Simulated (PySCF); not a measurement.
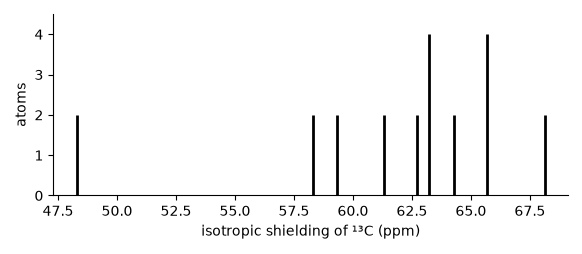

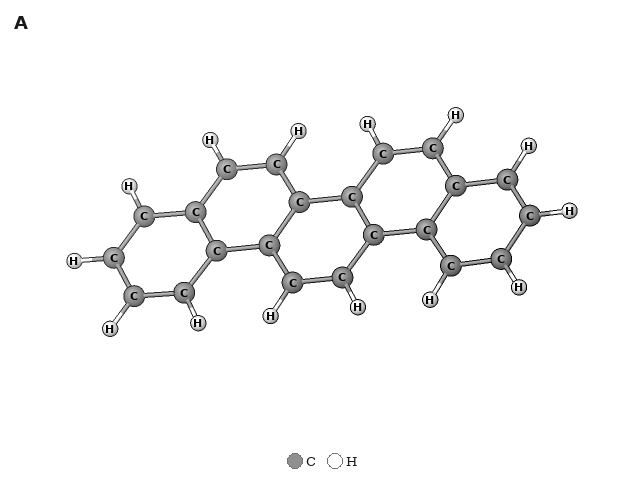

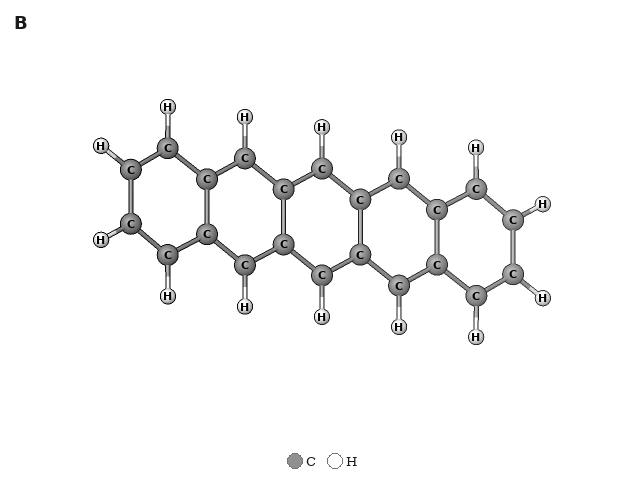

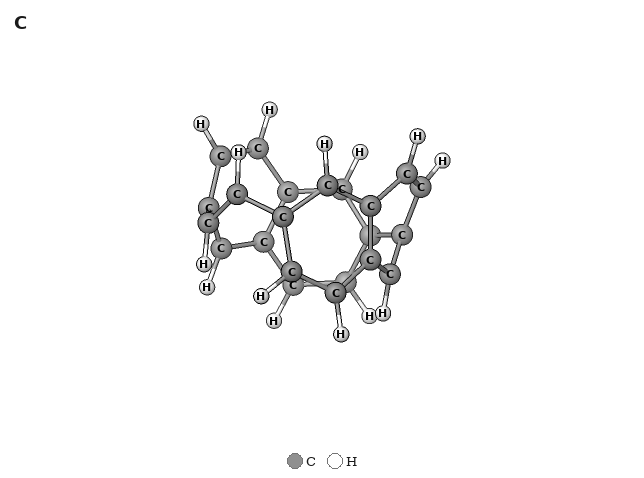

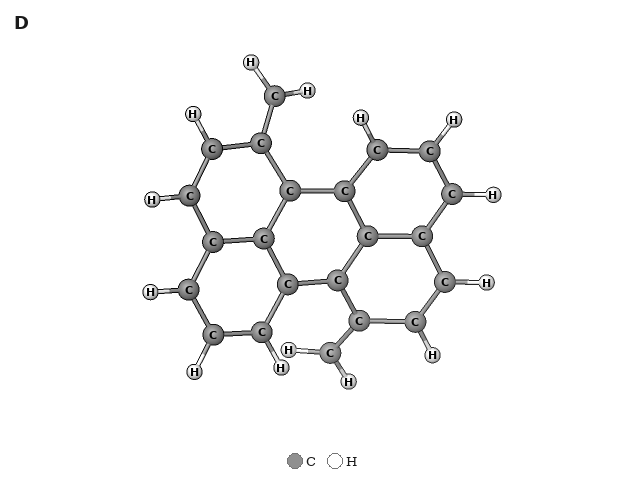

The sticks are computed shieldings of one of the molecules, for one fixed geometry (GFN2-xTB) without averaging over rotations. Low shielding means a high chemical shift. Method: GIAO KT3/pcSseg-1 NMR shielding, non-relativistic, gas phase (PySCF 2.14.0).

> Which molecule gives this pattern?

D, `C=c1ccc2cccc3c4c(=C)ccc5cccc(c1c23)c54`. Its 22 C atoms give lines at 48.3 (2 atoms), 58.3 (2 atoms), 59.3 (2 atoms), 61.3 (2 atoms), 62.7 (2 atoms), 63.2 (4 atoms), 64.3 (2 atoms), 65.7 (4 atoms), 68.1 (2 atoms) ppm.

Cost: 4 timed runs behind this (KT3/pcSseg-1 NMR shielding; inputs of 36 atoms) took 34 to 63 s of wall time each, on one thread of various AMD EPYC and Arm Neoverse processors. The hosts were shared with other jobs, which can slow a run.
